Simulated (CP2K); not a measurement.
# 3-acetylthiophene: bond lengths and angles

3-acetylthiophene (C₆H₆OS), its geometry optimised with PBE in CP2K. Hydrogen atoms carry no label.

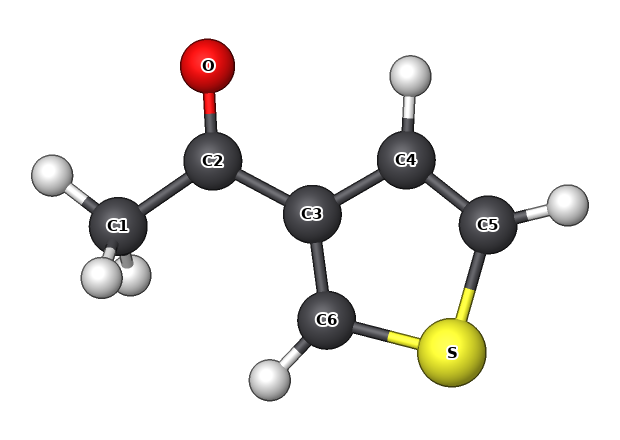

All atoms other than hydrogen lie in one plane, to within 0.01 Å. Among the bonds without hydrogen the shortest is a C–O bond with 1.233 Å, the longest a C–S bond with 1.727 Å.

| bond | length (Å) |
| --- | --- |
| C1–C2 | 1.516 |
| C2–O | 1.233 |
| C2–C3 | 1.484 |
| C3–C4 | 1.431 |
| C3–C6 | 1.387 |
| C4–C5 | 1.370 |
| C5–S | 1.727 |
| S–C6 | 1.708 |

| angle | degrees |
| --- | --- |
| C1–C2–O | 121.0 |
| C1–C2–C3 | 118.4 |
| O–C2–C3 | 120.6 |
| C2–C3–C4 | 122.9 |
| C2–C3–C6 | 125.3 |
| C4–C3–C6 | 111.8 |
| C3–C4–C5 | 112.7 |
| C4–C5–S | 111.5 |
| C5–S–C6 | 92.2 |
| C3–C6–S | 111.9 |

Measured cost: 3.4 min on 2 threads of Arm Neoverse V1, shared host (CP2K, relaxation, PBE, C6H6OS, 14 atoms, basis TZV2P-MOLOPT).
